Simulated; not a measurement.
# Na started in the widest void in zincblende CdS, 65 atoms, charge +1, part 2 of 2

PAW.

## (4) Elastic band between the two sites

in.yaml

```yaml
crystal:
  lattice:
    - [11.648985, 0.000000, 0.000000]
    - [0.000000, 11.648985, 0.000000]
    - [0.000000, 0.000000, 11.648985]
  atoms:
    - { symbol: Cd, position: [0.000659, 0.000730, 0.000219] }
    - { symbol: Cd, position: [0.996803, 0.997046, 0.496784] }
    - { symbol: Cd, position: [0.996878, 0.497225, 0.996430] }
    - { symbol: Cd, position: [0.001829, 0.499935, 0.499278] }
    - { symbol: Cd, position: [0.497075, 0.997005, 0.996284] }
    - { symbol: Cd, position: [0.499770, 0.001928, 0.499420] }
    - { symbol: Cd, position: [0.499797, 0.499963, 0.001272] }
    - { symbol: Cd, position: [0.514445, 0.514939, 0.513844] }
    - { symbol: Cd, position: [0.250905, 0.250874, 0.001505] }
    - { symbol: Cd, position: [0.236440, 0.236394, 0.514319] }
    - { symbol: Cd, position: [0.252393, 0.753381, 0.996682] }
    - { symbol: Cd, position: [0.250511, 0.748841, 0.499311] }
    - { symbol: Cd, position: [0.753311, 0.252620, 0.996659] }
    - { symbol: Cd, position: [0.748822, 0.250871, 0.499438] }
    - { symbol: Cd, position: [0.749716, 0.749942, 0.000269] }
    - { symbol: Cd, position: [0.753324, 0.753549, 0.497141] }
    - { symbol: Cd, position: [0.250813, 0.002209, 0.250300] }
    - { symbol: Cd, position: [0.252439, 0.997263, 0.752756] }
    - { symbol: Cd, position: [0.236277, 0.514877, 0.235463] }
    - { symbol: Cd, position: [0.250558, 0.500000, 0.748137] }
    - { symbol: Cd, position: [0.753190, 0.997231, 0.252198] }
    - { symbol: Cd, position: [0.749663, 0.000813, 0.749327] }
    - { symbol: Cd, position: [0.748712, 0.500027, 0.250096] }
    - { symbol: Cd, position: [0.753460, 0.497641, 0.753083] }
    - { symbol: Cd, position: [0.002077, 0.250891, 0.250324] }
    - { symbol: Cd, position: [0.997101, 0.252715, 0.752883] }
    - { symbol: Cd, position: [0.996966, 0.753512, 0.252284] }
    - { symbol: Cd, position: [0.000521, 0.749846, 0.749320] }
    - { symbol: Cd, position: [0.515181, 0.236471, 0.235950] }
    - { symbol: Cd, position: [0.499883, 0.250925, 0.748154] }
    - { symbol: Cd, position: [0.499749, 0.748910, 0.250124] }
    - { symbol: Cd, position: [0.497244, 0.753632, 0.753068] }
    - { symbol: S, position: [0.125351, 0.125629, 0.124840] }
    - { symbol: S, position: [0.115834, 0.116241, 0.632818] }
    - { symbol: S, position: [0.115601, 0.633688, 0.115551] }
    - { symbol: S, position: [0.125332, 0.624853, 0.624122] }
    - { symbol: S, position: [0.633293, 0.115938, 0.115311] }
    - { symbol: S, position: [0.624590, 0.125677, 0.624090] }
    - { symbol: S, position: [0.624479, 0.624804, 0.125011] }
    - { symbol: S, position: [0.634114, 0.634402, 0.634006] }
    - { symbol: S, position: [0.375157, 0.375172, 0.130176] }
    - { symbol: S, position: [0.375037, 0.375346, 0.619012] }
    - { symbol: S, position: [0.374667, 0.875075, 0.126133] }
    - { symbol: S, position: [0.374838, 0.875223, 0.622839] }
    - { symbol: S, position: [0.874764, 0.374936, 0.126275] }
    - { symbol: S, position: [0.875052, 0.375264, 0.622976] }
    - { symbol: S, position: [0.874884, 0.875240, 0.123660] }
    - { symbol: S, position: [0.874958, 0.875265, 0.625422] }
    - { symbol: S, position: [0.375111, 0.130844, 0.374594] }
    - { symbol: S, position: [0.374769, 0.126884, 0.874208] }
    - { symbol: S, position: [0.374760, 0.619751, 0.374409] }
    - { symbol: S, position: [0.374778, 0.623509, 0.874684] }
    - { symbol: S, position: [0.874772, 0.126915, 0.374301] }
    - { symbol: S, position: [0.874947, 0.124243, 0.874464] }
    - { symbol: S, position: [0.874895, 0.623567, 0.374583] }
    - { symbol: S, position: [0.875004, 0.626098, 0.874728] }
    - { symbol: S, position: [0.130584, 0.375315, 0.374594] }
    - { symbol: S, position: [0.126684, 0.375007, 0.874447] }
    - { symbol: S, position: [0.126597, 0.875222, 0.374302] }
    - { symbol: S, position: [0.124001, 0.875183, 0.874433] }
    - { symbol: S, position: [0.619487, 0.375371, 0.374744] }
    - { symbol: S, position: [0.623366, 0.375110, 0.874677] }
    - { symbol: S, position: [0.623260, 0.875167, 0.374556] }
    - { symbol: S, position: [0.625822, 0.875172, 0.874534] }
    - { symbol: Na, position: [0.375242, 0.375491, 0.374665] }
  symmetry: { detect: false }
kpoints:
  mp_grid: { grid: [1, 1, 1], shift: [0.25, 0.25, 0.25] }
hamiltonian:
  xc: pbesol
total_charge: 1
scf:
  occupations: { method: fermi_dirac, width: 0.01 }
neb:
  images: 5
  f_tol: 0.06
  max_iterations: 90
  relax_end_points: true
  final_atoms:
    - { symbol: Cd, position: [0.000659, 0.000730, 0.000219] }
    - { symbol: Cd, position: [0.996803, 0.997046, 0.496784] }
    - { symbol: Cd, position: [0.996878, 0.497225, 0.996430] }
    - { symbol: Cd, position: [0.001829, 0.499935, 0.499278] }
    - { symbol: Cd, position: [0.497075, 0.997005, 0.996284] }
    - { symbol: Cd, position: [0.499770, 0.001928, 0.499420] }
    - { symbol: Cd, position: [0.499797, 0.499963, 0.001272] }
    - { symbol: Cd, position: [0.514445, 0.514939, 0.513844] }
    - { symbol: Cd, position: [0.250905, 0.250874, 0.001505] }
    - { symbol: Cd, position: [0.236440, 0.236394, 0.514319] }
    - { symbol: Cd, position: [0.252393, 0.753381, 0.996682] }
    - { symbol: Cd, position: [0.250511, 0.748841, 0.499311] }
    - { symbol: Cd, position: [0.753311, 0.252620, 0.996659] }
    - { symbol: Cd, position: [0.748822, 0.250871, 0.499438] }
    - { symbol: Cd, position: [0.749716, 0.749942, 0.000269] }
    - { symbol: Cd, position: [0.753324, 0.753549, 0.497141] }
    - { symbol: Cd, position: [0.250813, 0.002209, 0.250300] }
    - { symbol: Cd, position: [0.252439, 0.997263, 0.752756] }
    - { symbol: Cd, position: [0.236277, 0.514877, 0.235463] }
    - { symbol: Cd, position: [0.250558, 0.500000, 0.748137] }
    - { symbol: Cd, position: [0.753190, 0.997231, 0.252198] }
    - { symbol: Cd, position: [0.749663, 0.000813, 0.749327] }
    - { symbol: Cd, position: [0.748712, 0.500027, 0.250096] }
    - { symbol: Cd, position: [0.753460, 0.497641, 0.753083] }
    - { symbol: Cd, position: [0.002077, 0.250891, 0.250324] }
    - { symbol: Cd, position: [0.997101, 0.252715, 0.752883] }
    - { symbol: Cd, position: [0.996966, 0.753512, 0.252284] }
    - { symbol: Cd, position: [0.000521, 0.749846, 0.749320] }
    - { symbol: Cd, position: [0.515181, 0.236471, 0.235950] }
    - { symbol: Cd, position: [0.499883, 0.250925, 0.748154] }
    - { symbol: Cd, position: [0.499749, 0.748910, 0.250124] }
    - { symbol: Cd, position: [0.497244, 0.753632, 0.753068] }
    - { symbol: S, position: [0.125351, 0.125629, 0.124840] }
    - { symbol: S, position: [0.115834, 0.116241, 0.632818] }
    - { symbol: S, position: [0.115601, 0.633688, 0.115551] }
    - { symbol: S, position: [0.125332, 0.624853, 0.624122] }
    - { symbol: S, position: [0.633293, 0.115938, 0.115311] }
    - { symbol: S, position: [0.624590, 0.125677, 0.624090] }
    - { symbol: S, position: [0.624479, 0.624804, 0.125011] }
    - { symbol: S, position: [0.634114, 0.634402, 0.634006] }
    - { symbol: S, position: [0.375157, 0.375172, 0.130176] }
    - { symbol: S, position: [0.375037, 0.375346, 0.619012] }
    - { symbol: S, position: [0.374667, 0.875075, 0.126133] }
    - { symbol: S, position: [0.374838, 0.875223, 0.622839] }
    - { symbol: S, position: [0.874764, 0.374936, 0.126275] }
    - { symbol: S, position: [0.875052, 0.375264, 0.622976] }
    - { symbol: S, position: [0.874884, 0.875240, 0.123660] }
    - { symbol: S, position: [0.874958, 0.875265, 0.625422] }
    - { symbol: S, position: [0.375111, 0.130844, 0.374594] }
    - { symbol: S, position: [0.374769, 0.126884, 0.874208] }
    - { symbol: S, position: [0.374760, 0.619751, 0.374409] }
    - { symbol: S, position: [0.374778, 0.623509, 0.874684] }
    - { symbol: S, position: [0.874772, 0.126915, 0.374301] }
    - { symbol: S, position: [0.874947, 0.124243, 0.874464] }
    - { symbol: S, position: [0.874895, 0.623567, 0.374583] }
    - { symbol: S, position: [0.875004, 0.626098, 0.874728] }
    - { symbol: S, position: [0.130584, 0.375315, 0.374594] }
    - { symbol: S, position: [0.126684, 0.375007, 0.874447] }
    - { symbol: S, position: [0.126597, 0.875222, 0.374302] }
    - { symbol: S, position: [0.124001, 0.875183, 0.874433] }
    - { symbol: S, position: [0.619487, 0.375371, 0.374744] }
    - { symbol: S, position: [0.623366, 0.375110, 0.874677] }
    - { symbol: S, position: [0.623260, 0.875167, 0.374556] }
    - { symbol: S, position: [0.625822, 0.875172, 0.874534] }
    - { symbol: Na, position: [0.500242, 0.500491, 0.249665] }
```

Started as:

```console
> dft run in.yaml --threads 8 --pin off --max-ram 118750MiB --runs-dir r --events-out ev --progress --plain --backend cuda --devices 0,
```

From the report of the run (the log itself wasn't saved):

```tsv
item	value
plane waves	31031
k points	1
bands	504
electrons	840
SCF iterations of the last step	5
free energy (eV)	-291730.8714
E at zero smearing (eV)	-291730.8714
Fermi energy (eV)	7.829
largest force (eV/Å)	0.010 on atom 51
```

Wall time 43 s (1 × NVIDIA GB300 Max-Q with 8 threads of Arm Neoverse-V2, shared host); peak host memory 3.2 GiB.

Images of the final band:

```tsv
image	path (Å)	energy (eV)	Na65: x	y	z (Å)
0	0.00	0.000	4.369	4.372	4.364
1	0.51	0.122	4.559	4.562	4.178
2	1.02	0.449	4.825	4.828	3.913
3	1.53	0.630	5.107	5.110	3.631
4	2.05	0.430	5.399	5.402	3.338
5	2.57	0.080	5.671	5.673	3.066
6	3.09	-0.019	5.826	5.828	2.911
```

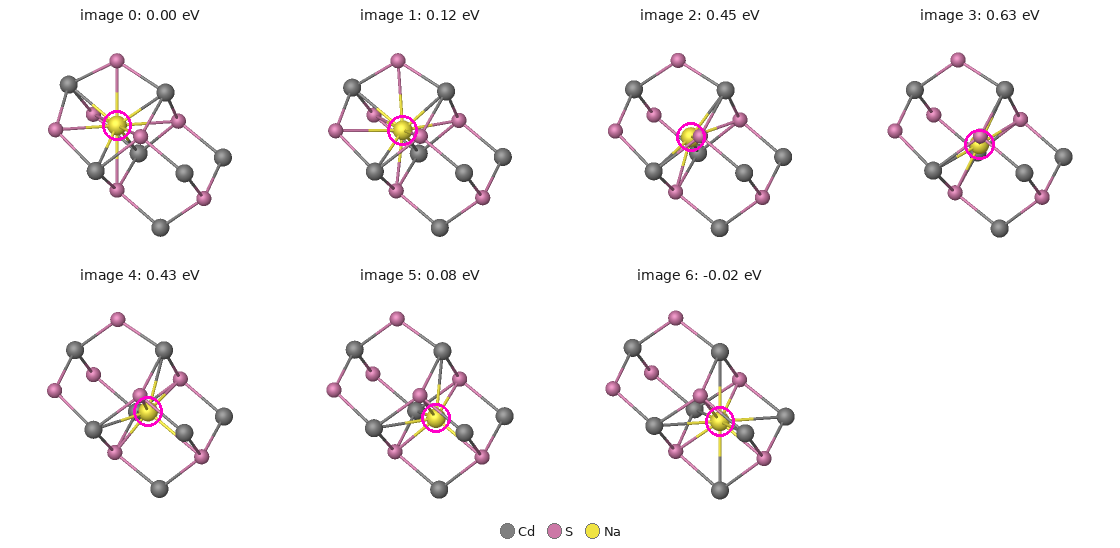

The atoms about the path in each image; Na65 is ringed.

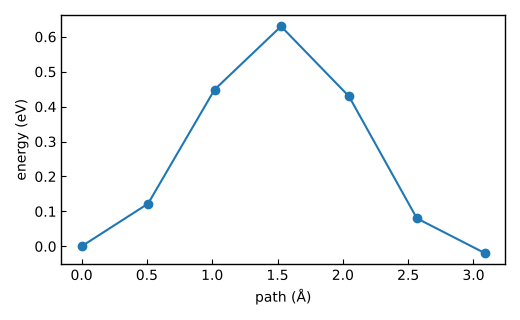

Energy along the path.

At the highest image the nearest atoms to Na65 are S51 at 2.50 Å, S61 at 2.50 Å, S41 at 2.50 Å, Cd19 at 2.76 Å, Cd29 at 2.76 Å.

The barrier read from these images is 0.63 eV, at the single k point (¼, ¼, ¼) in a cell of 65 atoms.

## (5) HSE06 single point

in.yaml

```yaml
crystal:
  lattice:
    - [11.648985, 0.000000, 0.000000]
    - [0.000000, 11.648985, 0.000000]
    - [0.000000, 0.000000, 11.648985]
  atoms:
    - { symbol: Cd, position: [0.998093, 0.998328, 0.998954] }
    - { symbol: Cd, position: [0.002295, 0.002533, 0.499767] }
    - { symbol: Cd, position: [0.997227, 0.498631, 0.996108] }
    - { symbol: Cd, position: [0.999873, 0.500616, 0.500242] }
    - { symbol: Cd, position: [0.498387, 0.997469, 0.996112] }
    - { symbol: Cd, position: [0.500378, 0.000102, 0.500247] }
    - { symbol: Cd, position: [0.496453, 0.496688, 0.999293] }
    - { symbol: Cd, position: [0.511550, 0.511834, 0.525117] }
    - { symbol: Cd, position: [0.243689, 0.243921, 0.996189] }
    - { symbol: Cd, position: [0.252707, 0.252945, 0.497043] }
    - { symbol: Cd, position: [0.253231, 0.756126, 0.993915] }
    - { symbol: Cd, position: [0.243219, 0.754384, 0.506519] }
    - { symbol: Cd, position: [0.755892, 0.253468, 0.993915] }
    - { symbol: Cd, position: [0.754154, 0.243453, 0.506526] }
    - { symbol: Cd, position: [0.744511, 0.744747, 0.005383] }
    - { symbol: Cd, position: [0.756104, 0.756342, 0.496383] }
    - { symbol: Cd, position: [0.249634, 0.000263, 0.249384] }
    - { symbol: Cd, position: [0.249923, 0.002629, 0.747435] }
    - { symbol: Cd, position: [0.225614, 0.512734, 0.239073] }
    - { symbol: Cd, position: [0.249527, 0.500722, 0.750031] }
    - { symbol: Cd, position: [0.753764, 0.997380, 0.251049] }
    - { symbol: Cd, position: [0.750794, 0.998296, 0.751870] }
    - { symbol: Cd, position: [0.750889, 0.496937, 0.253153] }
    - { symbol: Cd, position: [0.753810, 0.498766, 0.752864] }
    - { symbol: Cd, position: [0.000022, 0.249866, 0.249389] }
    - { symbol: Cd, position: [0.002396, 0.250161, 0.747440] }
    - { symbol: Cd, position: [0.997155, 0.753996, 0.251059] }
    - { symbol: Cd, position: [0.998059, 0.751031, 0.751869] }
    - { symbol: Cd, position: [0.512565, 0.225840, 0.239144] }
    - { symbol: Cd, position: [0.500486, 0.249767, 0.750028] }
    - { symbol: Cd, position: [0.496698, 0.751121, 0.253157] }
    - { symbol: Cd, position: [0.498535, 0.754050, 0.752873] }
    - { symbol: S, position: [0.122060, 0.122297, 0.125038] }
    - { symbol: S, position: [0.128420, 0.128656, 0.620780] }
    - { symbol: S, position: [0.116605, 0.636449, 0.112890] }
    - { symbol: S, position: [0.121997, 0.624433, 0.627331] }
    - { symbol: S, position: [0.636214, 0.116841, 0.112889] }
    - { symbol: S, position: [0.624197, 0.122232, 0.627331] }
    - { symbol: S, position: [0.618704, 0.618940, 0.130610] }
    - { symbol: S, position: [0.636824, 0.637062, 0.632994] }
    - { symbol: S, position: [0.368630, 0.368849, 0.121001] }
    - { symbol: S, position: [0.376929, 0.377168, 0.623715] }
    - { symbol: S, position: [0.375286, 0.875788, 0.124917] }
    - { symbol: S, position: [0.374979, 0.875948, 0.624810] }
    - { symbol: S, position: [0.875555, 0.375521, 0.124917] }
    - { symbol: S, position: [0.875720, 0.375216, 0.624808] }
    - { symbol: S, position: [0.872720, 0.872946, 0.122609] }
    - { symbol: S, position: [0.877924, 0.878160, 0.624725] }
    - { symbol: S, position: [0.377054, 0.125945, 0.372327] }
    - { symbol: S, position: [0.374833, 0.124914, 0.873600] }
    - { symbol: S, position: [0.368565, 0.629295, 0.380817] }
    - { symbol: S, position: [0.375358, 0.624609, 0.873878] }
    - { symbol: S, position: [0.875765, 0.124832, 0.374301] }
    - { symbol: S, position: [0.877880, 0.125021, 0.871461] }
    - { symbol: S, position: [0.875637, 0.624692, 0.374016] }
    - { symbol: S, position: [0.872790, 0.626908, 0.876785] }
    - { symbol: S, position: [0.125711, 0.377288, 0.372321] }
    - { symbol: S, position: [0.124678, 0.375070, 0.873606] }
    - { symbol: S, position: [0.124600, 0.876008, 0.374303] }
    - { symbol: S, position: [0.124786, 0.878114, 0.871460] }
    - { symbol: S, position: [0.629068, 0.368814, 0.380831] }
    - { symbol: S, position: [0.624374, 0.375593, 0.873878] }
    - { symbol: S, position: [0.624455, 0.875872, 0.374014] }
    - { symbol: S, position: [0.626672, 0.873033, 0.876792] }
    - { symbol: Na, position: [0.438419, 0.438650, 0.311699] }
  symmetry: { detect: false }
kpoints:
  mp_grid: { grid: [1, 1, 1], shift: [0.25, 0.25, 0.25] }
hamiltonian:
  xc: hse06
total_charge: 1
scf:
  occupations: { method: fermi_dirac, width: 0.01 }
output:
  forces: true
  eigenvalues: true
  populations: true
  charged_corrections: { epsilon: 8.9 }
  eigenstates: { kpoints: [[0.25, 0.25, 0.25]], e_range: [-6.0, 6.0], localisation: true }
```

Started as:

```console
> dft run in.yaml --threads 8 --pin off --max-ram 118750MiB --runs-dir r --events-out ev --progress --plain --backend cuda --devices 0,
```

Only the run's report was kept, not its log:

```tsv
item	value
plane waves	31031
k points	1
bands	504
electrons	840
SCF iterations	19
outer exchange loops	3
free energy (eV)	-294684.1783
E at zero smearing (eV)	-294684.1783
Fermi energy (eV)	7.832
largest force (eV/Å)	0.148 on atom 41
monopole term (eV)	0.197
```

It took 57 s on 1 × NVIDIA GB300 Max-Q with 8 threads of Arm Neoverse-V2, shared host; peak host memory 5.1 GiB.

Spacing of the frontier levels at the single k point (¼, ¼, ¼): 3.08 eV (6.287 to 9.371 eV).

The states next to the gap (eigenstates.tsv), from the top filled level:

```tsv
level (eV)	spin	filling	atoms sharing it	main element	its share	largest atom
-0.47	both	2.00	34.6	S	0.78	–
-0.46	both	2.00	34.6	S	0.79	–
-0.36	both	2.00	39.6	S	0.81	–
-0.35	both	2.00	35.7	S	0.81	–
-0.33	both	2.00	39.0	S	0.81	–
0.00	both	2.00	44.9	S	0.82	–
0.00	both	2.00	44.5	S	0.82	–
3.08	both	0.00	63.1	Cd	0.53	–
```

## (6) Summary of results

The summary covers parts 1 to 2.

| level | time | top filled to lowest empty (eV) |
| --- | --- | --- |
| PBEsol, relaxation | 6.4 s (GPU) | 1.98 |
| HSE06 | 54 s (GPU) | 3.09 |
| HSE06, at the band's top | 57 s (GPU) | 3.08 |

```
                   quantity                             value
                 relaxation  4 recorded steps, 1.21 eV gained
              largest shift    0.28 Å (Cd19 and others alike)
barrier forwards, backwards                     0.63, 0.65 eV
                       jump                      Na by 2.52 Å
            band iterations                                 5
    top less start by HSE06                           0.69 eV
```

**Reading.** The relaxation lowers the energy by 1.21 eV; the largest shift is 0.28 Å (Cd19 and others alike). The PBEsol barrier is 0.63 eV forwards and 0.65 eV back, about 24 times kT at 300 K, without charge corrections. The cell's size and k points aren't converged for it. The top is a first-order saddle. On the same two geometries HSE06 gives 0.69 eV. At the same k points, PBEsol gives a spacing 1.11 eV smaller than the 3.09 eV of HSE06. In a defect cell this spacing can involve defect levels, so it need not be the gap.
